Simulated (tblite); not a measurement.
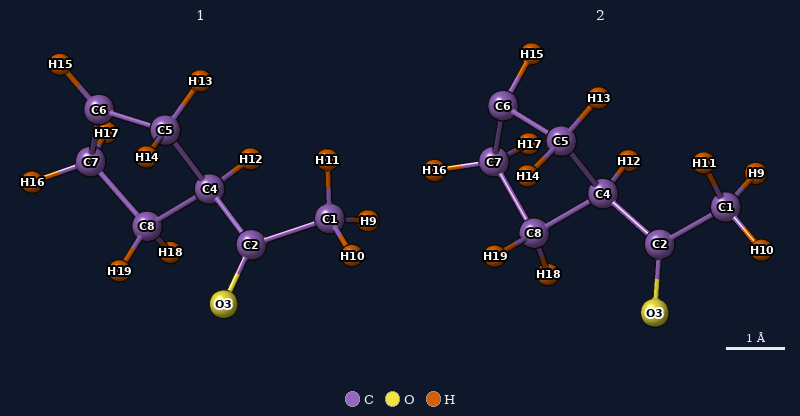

Two geometries of C₇H₁₁O (multiplicity 2), drawn at one scale. One is the start of a relaxation, the other its converged end. The picture is a ball-and-stick view, seen from a free direction.

Method: tblite, GFN2-xTB geometry optimisation, gas phase. 

### Which of the two is the end point?

Structure 1 is the relaxed one. The atom that moves furthest after the best rigid fit is H15 (1.41 Å). Largest moves by element: H 1.41 Å, O 0.91 Å, C 0.38 Å. Near-neighbour distances that change, for instance: C2–C4 1.458 → 1.514 Å, C6–H15 1.123 → 1.072 Å, C6–C7 1.529 → 1.478 Å, C5–C6 1.523 → 1.479 Å. Bond angles that change, for instance: C5–C6–H15 106.0° → 123.6°, H13–C5–H14 114.1° → 106.6°, C4–C8–C7 97.4° → 104.7°. Groups turn about C2–C4 by about 30°. After 166 geometry steps the energy has fallen by 107.9 kJ/mol.

The GFN2-xTB geometry optimisation behind this (19 atoms in its input) needed 0.8 s of wall time on one thread of Arm Neoverse V2, with a peak memory of 0.18 GiB. The host was shared with other jobs, which can slow a run.
